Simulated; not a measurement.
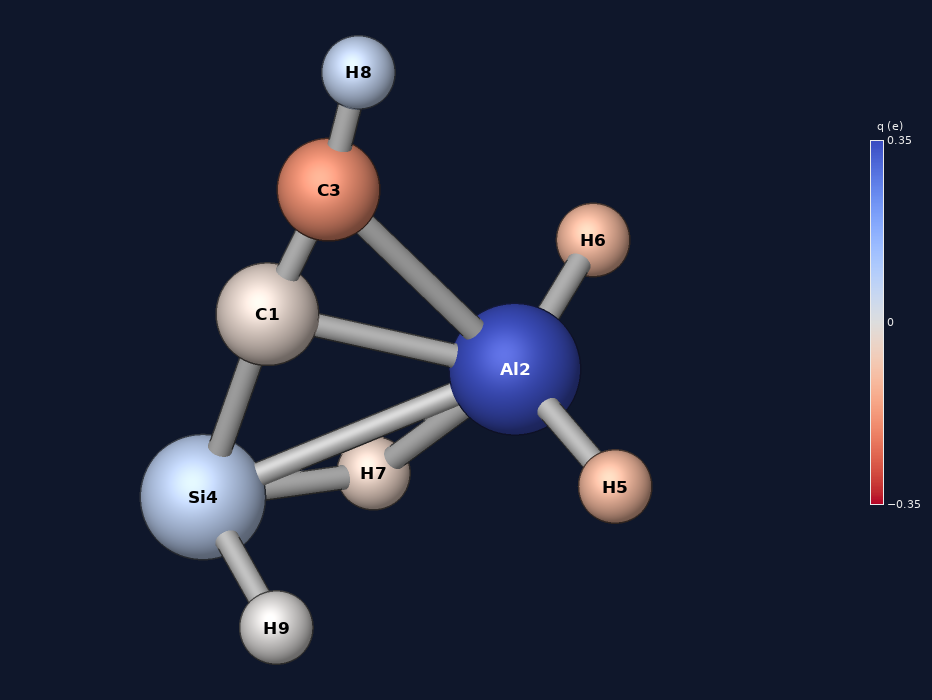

Atoms are coloured by their Mulliken charges. The geometry was computed by an optimisation with PBE-D4/def2-SVP. No frequency run is at hand to confirm it as a minimum. Level of theory: RKS PBE-D4/def2-SVP.

List the Mulliken charges.

| atom | value (e) |
| --- | --- |
| C1 | −0.03 |
| Al2 | 0.34 |
| C3 | −0.19 |
| Si4 | 0.07 |
| H5 | −0.11 |
| H6 | −0.11 |
| H7 | −0.04 |
| H8 | 0.06 |
| H9 | 0.00 |

Mulliken values depend strongly on the basis set and can even reverse the polarity of a bond.

The run behind this (9 atoms in its input) took 76 s of wall time on 2 threads of Arm Neoverse V2. The host was shared with other jobs. The program was a development build.
